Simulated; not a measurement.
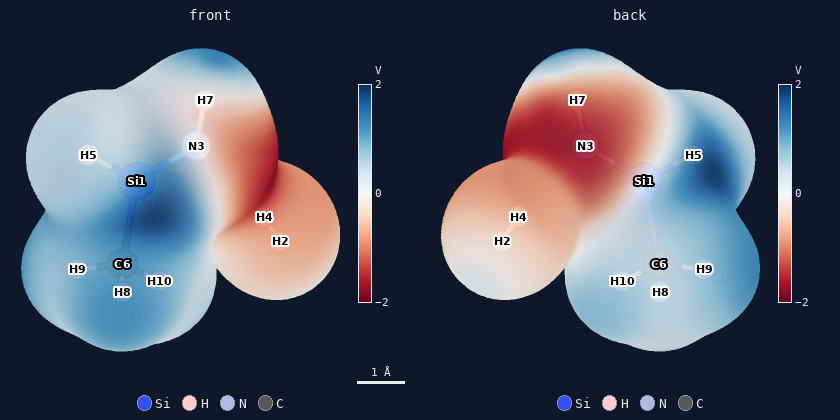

CH5NSi···H2. The electrostatic potential painted on the density surface at 0.002 e/bohr³, seen from the front and from behind; red is negative and blue positive.

The product side of a reaction path; geometry: PBE0-D4/def2-TZVP.

These are results of an electronic-structure code, RKS PBE0-D4/def2-TZVPP, not measurements.

The calculation's input:

```
crystal:
  periodic: [false, false, false]
  atoms:
    - {symbol: Si, position_ang: [-0.797982, 0.767394, 0.303612]}
    - {symbol: H, position_ang: [2.199188, -0.989164, -2.008202]}
    - {symbol: N, position_ang: [-0.132361, 1.201396, -1.078518]}
    - {symbol: H, position_ang: [1.693839, -0.451086, -1.872636]}
    - {symbol: H, position_ang: [-1.872873, 1.481627, 1.054361]}
    - {symbol: C, position_ang: [-0.248516, -0.776337, 1.154875]}
    - {symbol: H, position_ang: [-0.421831, 2.043919, -1.557265]}
    - {symbol: H, position_ang: [0.133007, -0.549332, 2.154188]}
    - {symbol: H, position_ang: [-1.087380, -1.466983, 1.277599]}
    - {symbol: H, position_ang: [0.534909, -1.261535, 0.571981]}
basis:
  gaussian: {orbitals: def2-TZVPP}
hamiltonian: {xc: pbe0, dispersion: d4}
output: {orbitals: {seedname: orbitals}}
```

Run with:

```sh
dft run in.yaml --threads 2 --pin off --events-out ev --progress --plain --max-ram 4352MiB
```

> Which sites attract a positive test charge, and which a negative one?

A positive charge is drawn to the negative regions and a negative charge to the positive ones. The most negative region (about −1.7 V) lies over N3, the most positive (about +1.9 V) over Si1. N3 is a likely acceptor of a hydrogen bond.

The PBE0-D4/def2-TZVPP run behind this (10 atoms in its input) took 3.9 s on 2 threads of Arm Neoverse N1. The host was shared with other jobs. The program was a development build.
